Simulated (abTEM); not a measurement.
# TiPd₃: tilting the beam through the 100 reflection

TiPd₃, cubic, space group Pm3̄m (No. 221); a = 3.925 Å. A beam of 200 keV electrons is tilted in steps through the Bragg condition of 100 (1.0 on the axis, a tilt of 3.19 mrad), in a multislice simulation (abTEM) with the atoms at rest. It is also turned 46 mrad off the zone axis [001], so that at the Bragg condition 68 % or more of the intensity stays in the row of reflections through the direct beam and 100.

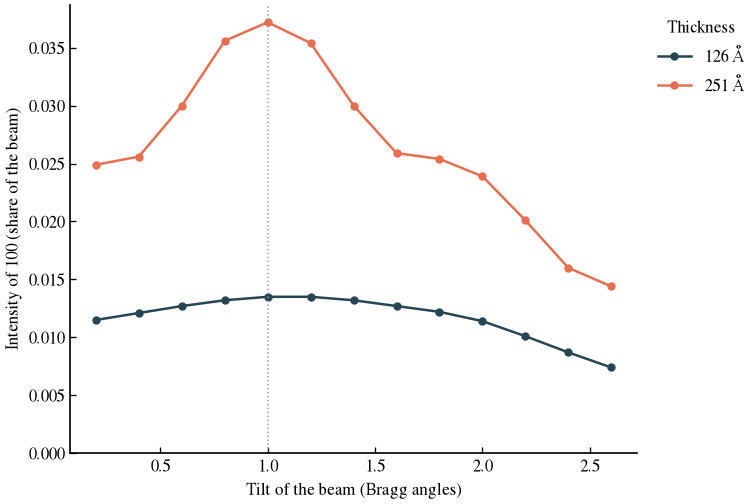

Behind 126 Å the curve is a single broad hump of 1.4 %. Behind 251 Å the highest value shown is 3.7 %, at the Bragg condition. The potential includes the change by bonding. With free atoms alone the curve for 251 Å would differ by up to 29 % of its highest value; such differences let electron diffraction measure bonding. Whether TiPd₃ takes this structure at room conditions isn't tested here.

Run time: 19 s on 1 thread of Arm Neoverse N1, shared host (abTEM, rocking curves, TiPd3).
